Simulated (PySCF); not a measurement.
EPR calculation, with input and output: Ge2H3ClO

The run: EPR calculation of Ge2H3ClO, multiplicity 3. Method and program: UKS BHandHLYP, IGLO-III on Cl O, def2-TZVP-core on Ge, pcH-1 on H, non-relativistic, mean-field spin-orbit, GIAO (PySCF 2.14.0).

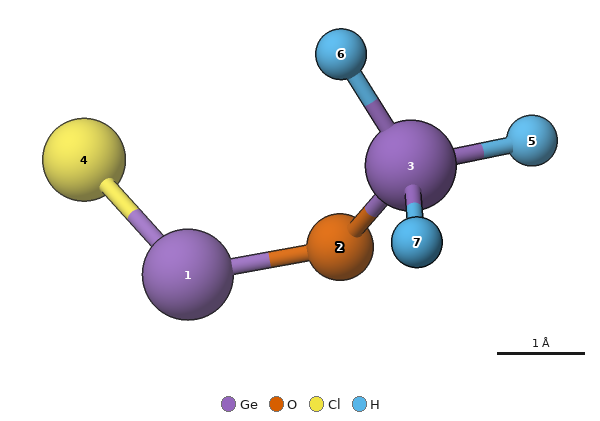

*The structure as given in the input (ball-and-stick view, seen at a tilt; atoms are numbered from 1 in the order of the input). Sticks mark near contacts.*

Input file
```
{"job": {"kind": "epr", "xc": "BHandHLYP"}, "charge": 0, "multiplicity": 3}
Ge    -1.488989    -1.056609     1.015000
O     -0.322108    -0.903929    -0.326050
Ge     1.049410     0.272509    -0.356588
Cl    -3.397675    -0.015808     0.790386
H      1.512794     0.257510    -1.819973
H      0.530917     1.651574     0.082615
H      2.146277    -0.239249     0.591785
```

The first line tells a small driver script what to run in PySCF; the rest is the geometry in Å.

Run on 1 CPU thread, shared host.

Launched with:
```bash
OMP_NUM_THREADS=1 python <driver script> task.json out
```

Output
```
UKS, coarse grid
  cycle   1  E = -4691.00453564  |g| = 1.58e+00
  cycle   2  E = -4690.73155155  |g| = 1.29e+00
  cycle   3  E = -4691.07802050  |g| = 6.04e-01
  cycle   4  E = -4691.19781502  |g| = 1.31e-01
  cycle   5  E = -4691.20125865  |g| = 3.56e-02
  cycle   6  E = -4691.20175586  |g| = 6.39e-03
  cycle   7  E = -4691.20178899  |g| = 3.31e-03
  cycle   8  E = -4691.20179832  |g| = 1.31e-03
  cycle   9  E = -4691.20180049  |g| = 7.53e-04
UKS, final grid
  cycle   1  E = -4691.20178512  |g| = 4.47e-04
  cycle   2  E = -4691.20178540  |g| = 5.68e-04
  cycle   3  E = -4691.20178555  |g| = 1.82e-04
  cycle   4  E = -4691.20178572  |g| = 7.36e-05
  cycle   5  E = -4691.20178573  |g| = 2.81e-05
E = -4691.20178573 Eh   <S^2> = 2.0095 (exact 2.0000)
g shifts (ppm)      1          2          3
  rmc          -224       -224       -224
  gc             42         26        -11
  oz_so      -22245      -5188       4440
  total      -22427      -5385       4205
hyperfine (MHz)  atom isotope    a_iso     a_fc   dipolar eigenvalues
    0  73Ge    -308.75    -313.23    -37.26      5.83     31.43
    1   17O     -33.72     -33.41    -31.97      9.62     22.35
    2  73Ge      -6.81      -6.83     -0.57      0.17      0.40
    3  35Cl      18.78      17.17    -29.18    -10.17     39.35
    4    1H      10.50      10.51     -1.12     -0.86      1.98
    5    1H      -1.74      -1.75     -1.82     -1.03      2.85
    6    1H      -2.27      -2.26     -1.59     -1.07      2.65
zero-field splitting (cm-1)  D = 5.3236  E = 1.5155  (spin-spin -0.1618, spin-orbit 5.4784)
```

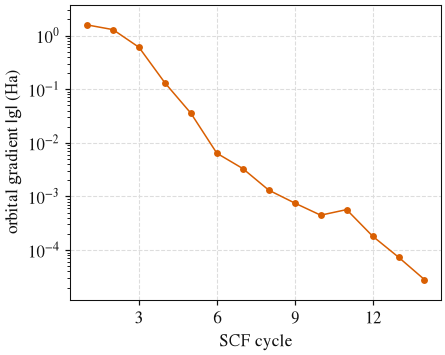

*Convergence of the self-consistent field: orbital gradient |g| against the SCF cycle.*

All cycles printed in the log are drawn one after another.

Key numbers

| quantity | value |
| --- | --- |
| outcome | converged |
| total energy | −4691.201786 hartree |
| ⟨S²⟩ | 2.009 |
| isotropic g | 1.9944 |
| wall time | 5.9 min |
| peak memory | 0.95 GiB |

Hardware used: one thread of Arm Neoverse V1. The machine was shared with other jobs.
